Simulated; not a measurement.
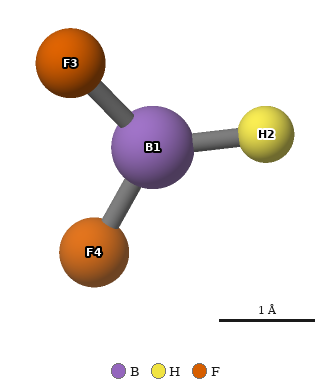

*The structure as given in the input (ball-and-stick view, seen at a tilt; atoms are numbered from 1 in the order of the input).*

# Molecular dynamics, with input and output: BHF$_{2}$ (part 1 of 4)

The run: molecular dynamics of BHF$_{2}$. Method and program: RKS PBE-D4/6-31G*.

It belongs to a series of runs on one base structure; here: dynamics from the last frame of an earlier run. Figures and captions count atoms from 1; the log counts them from 0 in places.

Input
```yaml
crystal:
  periodic: [false, false, false]
  atoms:
    - { symbol: B, position_ang: [0.093469, -0.130346, 0.341215] }
    - { symbol: H, position_ang: [0.132846, -0.315218, 1.524021] }
    - { symbol: F, position_ang: [1.151117, 0.29796, -0.373177] }
    - { symbol: F, position_ang: [-1.00212, -0.093322, -0.379868] }
basis:
  gaussian: { orbitals: "6-31G*" }
hamiltonian:
  xc: pbe
  dispersion: d4
md:
  timestep: 0.5
  n_steps: 150
  ensemble: nvt_langevin
  temperature: 50.0
  initial_velocities: maxwell_boltzmann
  seed: 212635
  friction: 0.02
```

Run as:
```bash
dft run input.yaml --threads 1 --pin off --max-ram 2048MiB --backend cpu --events-out ev --progress --plain --runs-dir out
```

Log
```
Engine: dft, x86_64-unknown-linux-gnu
Functional definition: PBE
  parameter kappa = 0.804
  parameter beta = 0.06672455060314922
  exchange = pbe_x(kappa = kappa, mu = beta*pi^2/3)
  correlation = pbe_c(beta = beta)
441 factors; their error is unknown
mean field evaluation 1: about -6121.1248 eV, gradient 3.2e1 eV
mean field evaluation 2: about -6118.0131 eV, gradient 5.7e1 eV
mean field evaluation 4: about -6122.5975 eV, gradient 1.2e0 eV
mean field evaluation 8: about -6122.5682 eV, gradient 2.1e-2 eV
mean field -6122.56822216 eV, -225.0002321387 hartree, gradient 4.1e-5 eV, S^2 0.000000; 0 other end points of the search recorded, 0 dependent functions left out
the calculation of the forces begins
reference -6122.56823818 eV, -225.0002327274 hartree; 12, 12 occupied and 35, 35 virtual orbitals, 441 factors
md step     0: t =     0.00 fs  T =    37.5 K  F+E_penalty+E_count = -6122.59761123 eV  E_kin = 0.019389 eV  (21 SCF iters)
these checks for a lower state are left out or cut short: starts, cluster_reference, orbital_swaps, neighbouring_geometries, increment
441 factors; their error is unknown
mean field evaluation 16: about -6122.5695 eV, gradient 1.5e-1 eV
mean field -6122.56956838 eV, -225.0002816112 hartree, gradient 1.6e-5 eV, S^2 0.000000; 0 other end points of the search recorded, 0 dependent functions left out
the calculation of the forces begins
reference -6122.56958440 eV, -225.0002821999 hartree; 12, 12 occupied and 35, 35 virtual orbitals, 441 factors
md step     1: t =     0.50 fs  T =    38.9 K  F+E_penalty+E_count = -6122.59895588 eV  E_kin = 0.020126 eV  (27 SCF iters)
[... from here on the SCF iterations and repeated set-up lines of each step are left out, up to the last step ...]
md step     2: t =     1.00 fs  T =    49.1 K  F+E_penalty+E_count = -6122.60094121 eV  E_kin = 0.025371 eV  (27 SCF iters)
md step     3: t =     1.50 fs  T =    55.8 K  F+E_penalty+E_count = -6122.60318294 eV  E_kin = 0.028837 eV  (27 SCF iters)
md step     4: t =     2.00 fs  T =    58.6 K  F+E_penalty+E_count = -6122.60551059 eV  E_kin = 0.030273 eV  (27 SCF iters)
md step     5: t =     2.50 fs  T =    62.5 K  F+E_penalty+E_count = -6122.60784443 eV  E_kin = 0.032321 eV  (27 SCF iters)
md step     6: t =     3.00 fs  T =    59.3 K  F+E_penalty+E_count = -6122.61027199 eV  E_kin = 0.030680 eV  (27 SCF iters)
md step     7: t =     3.50 fs  T =    62.0 K  F+E_penalty+E_count = -6122.61303368 eV  E_kin = 0.032063 eV  (26 SCF iters)
md step     8: t =     4.00 fs  T =    69.9 K  F+E_penalty+E_count = -6122.61573252 eV  E_kin = 0.036143 eV  (26 SCF iters)
md step     9: t =     4.50 fs  T =    73.7 K  F+E_penalty+E_count = -6122.61846271 eV  E_kin = 0.038122 eV  (27 SCF iters)
md step    10: t =     5.00 fs  T =    87.7 K  F+E_penalty+E_count = -6122.62148700 eV  E_kin = 0.045351 eV  (27 SCF iters)
md step    11: t =     5.50 fs  T =    92.3 K  F+E_penalty+E_count = -6122.62465885 eV  E_kin = 0.047728 eV  (27 SCF iters)
md step    12: t =     6.00 fs  T =   108.8 K  F+E_penalty+E_count = -6122.62815311 eV  E_kin = 0.056252 eV  (27 SCF iters)
md step    13: t =     6.50 fs  T =   116.7 K  F+E_penalty+E_count = -6122.63209875 eV  E_kin = 0.060355 eV  (27 SCF iters)
md step    14: t =     7.00 fs  T =   105.9 K  F+E_penalty+E_count = -6122.63604203 eV  E_kin = 0.054756 eV  (27 SCF iters)
md step    15: t =     7.50 fs  T =   105.4 K  F+E_penalty+E_count = -6122.63983920 eV  E_kin = 0.054515 eV  (22 SCF iters)
md step    16: t =     8.00 fs  T =   111.3 K  F+E_penalty+E_count = -6122.64374840 eV  E_kin = 0.057523 eV  (27 SCF iters)
md step    17: t =     8.50 fs  T =   121.7 K  F+E_penalty+E_count = -6122.64788964 eV  E_kin = 0.062904 eV  (27 SCF iters)
md step    18: t =     9.00 fs  T =   139.7 K  F+E_penalty+E_count = -6122.65242859 eV  E_kin = 0.072208 eV  (27 SCF iters)
md step    19: t =     9.50 fs  T =   149.6 K  F+E_penalty+E_count = -6122.65741439 eV  E_kin = 0.077366 eV  (27 SCF iters)
md step    20: t =    10.00 fs  T =   155.6 K  F+E_penalty+E_count = -6122.66258485 eV  E_kin = 0.080458 eV  (26 SCF iters)
md step    21: t =    10.50 fs  T =   181.2 K  F+E_penalty+E_count = -6122.66772727 eV  E_kin = 0.093691 eV  (26 SCF iters)
md step    22: t =    11.00 fs  T =   172.1 K  F+E_penalty+E_count = -6122.67248314 eV  E_kin = 0.089008 eV  (27 SCF iters)
md step    23: t =    11.50 fs  T =   177.2 K  F+E_penalty+E_count = -6122.67663604 eV  E_kin = 0.091601 eV  (27 SCF iters)
md step    24: t =    12.00 fs  T =   174.0 K  F+E_penalty+E_count = -6122.67994210 eV  E_kin = 0.089954 eV  (27 SCF iters)
md step    25: t =    12.50 fs  T =   180.9 K  F+E_penalty+E_count = -6122.68229967 eV  E_kin = 0.093513 eV  (27 SCF iters)
md step    26: t =    13.00 fs  T =   185.4 K  F+E_penalty+E_count = -6122.68372155 eV  E_kin = 0.095853 eV  (27 SCF iters)
md step    27: t =    13.50 fs  T =   185.7 K  F+E_penalty+E_count = -6122.68421712 eV  E_kin = 0.096030 eV  (27 SCF iters)
md step    28: t =    14.00 fs  T =   184.8 K  F+E_penalty+E_count = -6122.68383263 eV  E_kin = 0.095544 eV  (26 SCF iters)
md step    29: t =    14.50 fs  T =   184.3 K  F+E_penalty+E_count = -6122.68253522 eV  E_kin = 0.095309 eV  (26 SCF iters)
md step    30: t =    15.00 fs  T =   179.1 K  F+E_penalty+E_count = -6122.68052214 eV  E_kin = 0.092587 eV  (26 SCF iters)
md step    31: t =    15.50 fs  T =   168.5 K  F+E_penalty+E_count = -6122.67786693 eV  E_kin = 0.087132 eV  (26 SCF iters)
md step    32: t =    16.00 fs  T =   165.7 K  F+E_penalty+E_count = -6122.67466518 eV  E_kin = 0.085694 eV  (22 SCF iters)
md step    33: t =    16.50 fs  T =   162.4 K  F+E_penalty+E_count = -6122.67102988 eV  E_kin = 0.083943 eV  (26 SCF iters)
md step    34: t =    17.00 fs  T =   157.1 K  F+E_penalty+E_count = -6122.66734318 eV  E_kin = 0.081206 eV  (26 SCF iters)
md step    35: t =    17.50 fs  T =   151.0 K  F+E_penalty+E_count = -6122.66390314 eV  E_kin = 0.078049 eV  (26 SCF iters)
md step    36: t =    18.00 fs  T =   137.9 K  F+E_penalty+E_count = -6122.66092566 eV  E_kin = 0.071314 eV  (27 SCF iters)
md step    37: t =    18.50 fs  T =   130.7 K  F+E_penalty+E_count = -6122.65865272 eV  E_kin = 0.067585 eV  (27 SCF iters)
md step    38: t =    19.00 fs  T =   125.8 K  F+E_penalty+E_count = -6122.65743586 eV  E_kin = 0.065062 eV  (27 SCF iters)
md step    39: t =    19.50 fs  T =   125.3 K  F+E_penalty+E_count = -6122.65769192 eV  E_kin = 0.064800 eV  (27 SCF iters)
md step    40: t =    20.00 fs  T =   123.8 K  F+E_penalty+E_count = -6122.65914680 eV  E_kin = 0.064012 eV  (27 SCF iters)
md step    41: t =    20.50 fs  T =   118.6 K  F+E_penalty+E_count = -6122.66149180 eV  E_kin = 0.061309 eV  (27 SCF iters)
md step    42: t =    21.00 fs  T =   132.0 K  F+E_penalty+E_count = -6122.66454807 eV  E_kin = 0.068225 eV  (27 SCF iters)
md step    43: t =    21.50 fs  T =   126.2 K  F+E_penalty+E_count = -6122.66754617 eV  E_kin = 0.065235 eV  (27 SCF iters)
md step    44: t =    22.00 fs  T =   133.8 K  F+E_penalty+E_count = -6122.66981863 eV  E_kin = 0.069203 eV  (27 SCF iters)
md step    45: t =    22.50 fs  T =   135.9 K  F+E_penalty+E_count = -6122.67147892 eV  E_kin = 0.070247 eV  (27 SCF iters)
md step    46: t =    23.00 fs  T =   139.3 K  F+E_penalty+E_count = -6122.67248155 eV  E_kin = 0.072008 eV  (27 SCF iters)
md step    47: t =    23.50 fs  T =   145.8 K  F+E_penalty+E_count = -6122.67287850 eV  E_kin = 0.075360 eV  (27 SCF iters)
md step    48: t =    24.00 fs  T =   145.1 K  F+E_penalty+E_count = -6122.67312914 eV  E_kin = 0.075029 eV  (27 SCF iters)
md step    49: t =    24.50 fs  T =   145.9 K  F+E_penalty+E_count = -6122.67346040 eV  E_kin = 0.075444 eV  (23 SCF iters)
md step    50: t =    25.00 fs  T =   138.1 K  F+E_penalty+E_count = -6122.67371056 eV  E_kin = 0.071382 eV  (27 SCF iters)
md step    51: t =    25.50 fs  T =   134.1 K  F+E_penalty+E_count = -6122.67364398 eV  E_kin = 0.069345 eV  (26 SCF iters)
md step    52: t =    26.00 fs  T =   136.1 K  F+E_penalty+E_count = -6122.67335665 eV  E_kin = 0.070346 eV  (26 SCF iters)
md step    53: t =    26.50 fs  T =   126.0 K  F+E_penalty+E_count = -6122.67245249 eV  E_kin = 0.065157 eV  (26 SCF iters)
md step    54: t =    27.00 fs  T =   110.8 K  F+E_penalty+E_count = -6122.67055847 eV  E_kin = 0.057275 eV  (26 SCF iters)
md step    55: t =    27.50 fs  T =   106.2 K  F+E_penalty+E_count = -6122.66748184 eV  E_kin = 0.054928 eV  (26 SCF iters)
md step    56: t =    28.00 fs  T =    99.6 K  F+E_penalty+E_count = -6122.66299495 eV  E_kin = 0.051496 eV  (26 SCF iters)
md step    57: t =    28.50 fs  T =    80.3 K  F+E_penalty+E_count = -6122.65740293 eV  E_kin = 0.041523 eV  (26 SCF iters)
md step    58: t =    29.00 fs  T =    67.5 K  F+E_penalty+E_count = -6122.65135741 eV  E_kin = 0.034891 eV  (26 SCF iters)
md step    59: t =    29.50 fs  T =    53.2 K  F+E_penalty+E_count = -6122.64544285 eV  E_kin = 0.027507 eV  (26 SCF iters)
md step    60: t =    30.00 fs  T =    41.3 K  F+E_penalty+E_count = -6122.64008465 eV  E_kin = 0.021331 eV  (26 SCF iters)
md step    61: t =    30.50 fs  T =    28.4 K  F+E_penalty+E_count = -6122.63605946 eV  E_kin = 0.014674 eV  (27 SCF iters)
md step    62: t =    31.00 fs  T =    24.3 K  F+E_penalty+E_count = -6122.63411262 eV  E_kin = 0.012590 eV  (27 SCF iters)
md step    63: t =    31.50 fs  T =    30.7 K  F+E_penalty+E_count = -6122.63410812 eV  E_kin = 0.015873 eV  (26 SCF iters)
md step    64: t =    32.00 fs  T =    32.7 K  F+E_penalty+E_count = -6122.63517001 eV  E_kin = 0.016903 eV  (26 SCF iters)
md step    65: t =    32.50 fs  T =    35.6 K  F+E_penalty+E_count = -6122.63685645 eV  E_kin = 0.018409 eV  (26 SCF iters)
md step    66: t =    33.00 fs  T =    47.4 K  F+E_penalty+E_count = -6122.63942009 eV  E_kin = 0.024516 eV  (26 SCF iters)
md step    67: t =    33.50 fs  T =    51.6 K  F+E_penalty+E_count = -6122.64227296 eV  E_kin = 0.026693 eV  (22 SCF iters)
md step    68: t =    34.00 fs  T =    62.0 K  F+E_penalty+E_count = -6122.64474555 eV  E_kin = 0.032077 eV  (27 SCF iters)
md step    69: t =    34.50 fs  T =    67.5 K  F+E_penalty+E_count = -6122.64649702 eV  E_kin = 0.034891 eV  (27 SCF iters)
md step    70: t =    35.00 fs  T =    62.8 K  F+E_penalty+E_count = -6122.64750502 eV  E_kin = 0.032467 eV  (27 SCF iters)
md step    71: t =    35.50 fs  T =    62.8 K  F+E_penalty+E_count = -6122.64834221 eV  E_kin = 0.032453 eV  (27 SCF iters)
md step    72: t =    36.00 fs  T =    50.9 K  F+E_penalty+E_count = -6122.64916959 eV  E_kin = 0.026342 eV  (27 SCF iters)
md step    73: t =    36.50 fs  T =    59.4 K  F+E_penalty+E_count = -6122.65044199 eV  E_kin = 0.030690 eV  (27 SCF iters)
md step    74: t =    37.00 fs  T =    71.4 K  F+E_penalty+E_count = -6122.65249170 eV  E_kin = 0.036902 eV  (27 SCF iters)
md step    75: t =    37.50 fs  T =    75.6 K  F+E_penalty+E_count = -6122.65486174 eV  E_kin = 0.039072 eV  (27 SCF iters)
md step    76: t =    38.00 fs  T =    76.1 K  F+E_penalty+E_count = -6122.65732851 eV  E_kin = 0.039372 eV  (27 SCF iters)
md step    77: t =    38.50 fs  T =    74.6 K  F+E_penalty+E_count = -6122.65976053 eV  E_kin = 0.038583 eV  (27 SCF iters)
md step    78: t =    39.00 fs  T =    82.6 K  F+E_penalty+E_count = -6122.66187112 eV  E_kin = 0.042719 eV  (27 SCF iters)
md step    79: t =    39.50 fs  T =    88.6 K  F+E_penalty+E_count = -6122.66313517 eV  E_kin = 0.045820 eV  (27 SCF iters)
md step    80: t =    40.00 fs  T =    86.1 K  F+E_penalty+E_count = -6122.66336724 eV  E_kin = 0.044502 eV  (27 SCF iters)
md step    81: t =    40.50 fs  T =    71.8 K  F+E_penalty+E_count = -6122.66288582 eV  E_kin = 0.037125 eV  (27 SCF iters)
md step    82: t =    41.00 fs  T =    70.6 K  F+E_penalty+E_count = -6122.66199280 eV  E_kin = 0.036527 eV  (27 SCF iters)
md step    83: t =    41.50 fs  T =    67.2 K  F+E_penalty+E_count = -6122.66114446 eV  E_kin = 0.034747 eV  (27 SCF iters)
md step    84: t =    42.00 fs  T =    70.0 K  F+E_penalty+E_count = -6122.66092813 eV  E_kin = 0.036194 eV  (22 SCF iters)
md step    85: t =    42.50 fs  T =    78.0 K  F+E_penalty+E_count = -6122.66170612 eV  E_kin = 0.040316 eV  (27 SCF iters)
md step    86: t =    43.00 fs  T =    75.1 K  F+E_penalty+E_count = -6122.66338642 eV  E_kin = 0.038841 eV  (27 SCF iters)
md step    87: t =    43.50 fs  T =    71.8 K  F+E_penalty+E_count = -6122.66610536 eV  E_kin = 0.037148 eV  (27 SCF iters)
md step    88: t =    44.00 fs  T =    80.8 K  F+E_penalty+E_count = -6122.66985961 eV  E_kin = 0.041785 eV  (27 SCF iters)
md step    89: t =    44.50 fs  T =    97.6 K  F+E_penalty+E_count = -6122.67448642 eV  E_kin = 0.050468 eV  (27 SCF iters)
md step    90: t =    45.00 fs  T =   113.2 K  F+E_penalty+E_count = -6122.68036008 eV  E_kin = 0.058540 eV  (27 SCF iters)
md step    91: t =    45.50 fs  T =   120.7 K  F+E_penalty+E_count = -6122.68686426 eV  E_kin = 0.062412 eV  (27 SCF iters)
md step    92: t =    46.00 fs  T =   127.8 K  F+E_penalty+E_count = -6122.69293484 eV  E_kin = 0.066095 eV  (27 SCF iters)
md step    93: t =    46.50 fs  T =   144.2 K  F+E_penalty+E_count = -6122.69790387 eV  E_kin = 0.074560 eV  (27 SCF iters)
md step    94: t =    47.00 fs  T =   147.3 K  F+E_penalty+E_count = -6122.70130707 eV  E_kin = 0.076139 eV  (27 SCF iters)
md step    95: t =    47.50 fs  T =   151.9 K  F+E_penalty+E_count = -6122.70293983 eV  E_kin = 0.078547 eV  (27 SCF iters)
md step    96: t =    48.00 fs  T =   150.1 K  F+E_penalty+E_count = -6122.70308449 eV  E_kin = 0.077591 eV  (27 SCF iters)
md step    97: t =    48.50 fs  T =   163.8 K  F+E_penalty+E_count = -6122.70219262 eV  E_kin = 0.084678 eV  (27 SCF iters)
md step    98: t =    49.00 fs  T =   152.9 K  F+E_penalty+E_count = -6122.70048488 eV  E_kin = 0.079047 eV  (26 SCF iters)
md step    99: t =    49.50 fs  T =   150.3 K  F+E_penalty+E_count = -6122.69876267 eV  E_kin = 0.077704 eV  (26 SCF iters)
md step   100: t =    50.00 fs  T =   150.1 K  F+E_penalty+E_count = -6122.69748867 eV  E_kin = 0.077623 eV  (26 SCF iters)
md step   101: t =    50.50 fs  T =   158.6 K  F+E_penalty+E_count = -6122.69655553 eV  E_kin = 0.081988 eV  (22 SCF iters)
md step   102: t =    51.00 fs  T =   161.0 K  F+E_penalty+E_count = -6122.69605137 eV  E_kin = 0.083258 eV  (27 SCF iters)
md step   103: t =    51.50 fs  T =   152.9 K  F+E_penalty+E_count = -6122.69573824 eV  E_kin = 0.079031 eV  (27 SCF iters)
md step   104: t =    52.00 fs  T =   152.1 K  F+E_penalty+E_count = -6122.69497281 eV  E_kin = 0.078627 eV  (27 SCF iters)
md step   105: t =    52.50 fs  T =   157.3 K  F+E_penalty+E_count = -6122.69332367 eV  E_kin = 0.081336 eV  (27 SCF iters)
md step   106: t =    53.00 fs  T =   151.2 K  F+E_penalty+E_count = -6122.69057233 eV  E_kin = 0.078151 eV  (27 SCF iters)
md step   107: t =    53.50 fs  T =   137.5 K  F+E_penalty+E_count = -6122.68696078 eV  E_kin = 0.071094 eV  (27 SCF iters)
md step   108: t =    54.00 fs  T =   124.9 K  F+E_penalty+E_count = -6122.68296786 eV  E_kin = 0.064566 eV  (27 SCF iters)
md step   109: t =    54.50 fs  T =   118.4 K  F+E_penalty+E_count = -6122.67870873 eV  E_kin = 0.061211 eV  (27 SCF iters)
md step   110: t =    55.00 fs  T =   105.1 K  F+E_penalty+E_count = -6122.67448261 eV  E_kin = 0.054327 eV  (27 SCF iters)
md step   111: t =    55.50 fs  T =    93.7 K  F+E_penalty+E_count = -6122.67069288 eV  E_kin = 0.048452 eV  (26 SCF iters)
md step   112: t =    56.00 fs  T =    90.4 K  F+E_penalty+E_count = -6122.66810169 eV  E_kin = 0.046728 eV  (26 SCF iters)
md step   113: t =    56.50 fs  T =    90.4 K  F+E_penalty+E_count = -6122.66704922 eV  E_kin = 0.046733 eV  (26 SCF iters)
md step   114: t =    57.00 fs  T =    90.4 K  F+E_penalty+E_count = -6122.66717859 eV  E_kin = 0.046734 eV  (26 SCF iters)
md step   115: t =    57.50 fs  T =    91.7 K  F+E_penalty+E_count = -6122.66882467 eV  E_kin = 0.047436 eV  (26 SCF iters)
md step   116: t =    58.00 fs  T =   101.8 K  F+E_penalty+E_count = -6122.67175377 eV  E_kin = 0.052639 eV  (26 SCF iters)
md step   117: t =    58.50 fs  T =   107.3 K  F+E_penalty+E_count = -6122.67474697 eV  E_kin = 0.055469 eV  (26 SCF iters)
md step   118: t =    59.00 fs  T =   108.1 K  F+E_penalty+E_count = -6122.67703572 eV  E_kin = 0.055907 eV  (22 SCF iters)
md step   119: t =    59.50 fs  T =   119.0 K  F+E_penalty+E_count = -6122.67816729 eV  E_kin = 0.061542 eV  (27 SCF iters)
md step   120: t =    60.00 fs  T =   117.1 K  F+E_penalty+E_count = -6122.67749670 eV  E_kin = 0.060551 eV  (27 SCF iters)
md step   121: t =    60.50 fs  T =   115.1 K  F+E_penalty+E_count = -6122.67495458 eV  E_kin = 0.059499 eV  (27 SCF iters)
md step   122: t =    61.00 fs  T =   106.5 K  F+E_penalty+E_count = -6122.67096089 eV  E_kin = 0.055081 eV  (27 SCF iters)
md step   123: t =    61.50 fs  T =    96.4 K  F+E_penalty+E_count = -6122.66624688 eV  E_kin = 0.049857 eV  (27 SCF iters)
md step   124: t =    62.00 fs  T =    86.2 K  F+E_penalty+E_count = -6122.66187899 eV  E_kin = 0.044585 eV  (26 SCF iters)
md step   125: t =    62.50 fs  T =    83.6 K  F+E_penalty+E_count = -6122.65912275 eV  E_kin = 0.043215 eV  (26 SCF iters)
md step   126: t =    63.00 fs  T =    82.0 K  F+E_penalty+E_count = -6122.65833003 eV  E_kin = 0.042377 eV  (26 SCF iters)
md step   127: t =    63.50 fs  T =    75.5 K  F+E_penalty+E_count = -6122.65898411 eV  E_kin = 0.039011 eV  (26 SCF iters)
md step   128: t =    64.00 fs  T =    76.9 K  F+E_penalty+E_count = -6122.66036081 eV  E_kin = 0.039781 eV  (26 SCF iters)
md step   129: t =    64.50 fs  T =    82.8 K  F+E_penalty+E_count = -6122.66122848 eV  E_kin = 0.042819 eV  (26 SCF iters)
md step   130: t =    65.00 fs  T =    76.6 K  F+E_penalty+E_count = -6122.66056931 eV  E_kin = 0.039620 eV  (27 SCF iters)
md step   131: t =    65.50 fs  T =    69.1 K  F+E_penalty+E_count = -6122.65833935 eV  E_kin = 0.035720 eV  (27 SCF iters)
md step   132: t =    66.00 fs  T =    61.0 K  F+E_penalty+E_count = -6122.65519779 eV  E_kin = 0.031561 eV  (27 SCF iters)
md step   133: t =    66.50 fs  T =    56.2 K  F+E_penalty+E_count = -6122.65187065 eV  E_kin = 0.029032 eV  (27 SCF iters)
md step   134: t =    67.00 fs  T =    49.6 K  F+E_penalty+E_count = -6122.64915718 eV  E_kin = 0.025643 eV  (27 SCF iters)
md step   135: t =    67.50 fs  T =    46.7 K  F+E_penalty+E_count = -6122.64789623 eV  E_kin = 0.024146 eV  (22 SCF iters)
md step   136: t =    68.00 fs  T =    49.9 K  F+E_penalty+E_count = -6122.64844478 eV  E_kin = 0.025811 eV  (27 SCF iters)
md step   137: t =    68.50 fs  T =    46.0 K  F+E_penalty+E_count = -6122.65093998 eV  E_kin = 0.023766 eV  (27 SCF iters)
md step   138: t =    69.00 fs  T =    55.0 K  F+E_penalty+E_count = -6122.65564089 eV  E_kin = 0.028451 eV  (27 SCF iters)
md step   139: t =    69.50 fs  T =    64.7 K  F+E_penalty+E_count = -6122.66194493 eV  E_kin = 0.033445 eV  (27 SCF iters)
md step   140: t =    70.00 fs  T =    89.9 K  F+E_penalty+E_count = -6122.66898902 eV  E_kin = 0.046465 eV  (27 SCF iters)
md step   141: t =    70.50 fs  T =   101.5 K  F+E_penalty+E_count = -6122.67592755 eV  E_kin = 0.052497 eV  (27 SCF iters)
md step   142: t =    71.00 fs  T =   106.5 K  F+E_penalty+E_count = -6122.68150163 eV  E_kin = 0.055052 eV  (27 SCF iters)
md step   143: t =    71.50 fs  T =   111.6 K  F+E_penalty+E_count = -6122.68475017 eV  E_kin = 0.057722 eV  (27 SCF iters)
md step   144: t =    72.00 fs  T =   117.5 K  F+E_penalty+E_count = -6122.68548897 eV  E_kin = 0.060776 eV  (27 SCF iters)
md step   145: t =    72.50 fs  T =   114.7 K  F+E_penalty+E_count = -6122.68378904 eV  E_kin = 0.059305 eV  (27 SCF iters)
md step   146: t =    73.00 fs  T =   110.1 K  F+E_penalty+E_count = -6122.68018811 eV  E_kin = 0.056946 eV  (26 SCF iters)
md step   147: t =    73.50 fs  T =    98.8 K  F+E_penalty+E_count = -6122.67564038 eV  E_kin = 0.051082 eV  (26 SCF iters)
md step   148: t =    74.00 fs  T =    86.5 K  F+E_penalty+E_count = -6122.67168158 eV  E_kin = 0.044725 eV  (26 SCF iters)
md step   149: t =    74.50 fs  T =    84.1 K  F+E_penalty+E_count = -6122.66939424 eV  E_kin = 0.043509 eV  (27 SCF iters)
these checks for a lower state are left out or cut short: starts, cluster_reference, orbital_swaps, neighbouring_geometries, increment
441 factors; their error is unknown
mean field -6122.64005700 eV, -225.0028720203 hartree, gradient 1.6e-5 eV, S^2 0.000000; 0 other end points of the search recorded, 0 dependent functions left out
the calculation of the forces begins
reference -6122.64007292 eV, -225.0028726054 hartree; 12, 12 occupied and 35, 35 virtual orbitals, 441 factors
441 factors; their error is unknown
mean field evaluation 1184: about -6122.6401 eV, gradient 1.6e-5 eV
mean field -6122.64005700 eV, -225.0028720203 hartree, gradient 1.6e-5 eV, S^2 0.000000; 1 other end points of the search recorded, 0 dependent functions left out
the calculation of the forces begins
reference -6122.64007292 eV, -225.0028726054 hartree; 12, 12 occupied and 35, 35 virtual orbitals, 441 factors
md step   150: t =    75.00 fs  T =    85.3 K  F+E_penalty+E_count = -6122.66929237 eV  E_kin = 0.044107 eV  (22 SCF iters)
```

Timing: the PBE-D4/6-31G* dynamics run behind this (4 atoms in its input) took 68 s on one thread of AMD EPYC 7B13 (Zen 3), with a peak memory of 0.09 GiB. The host was shared, and the program was a development build.
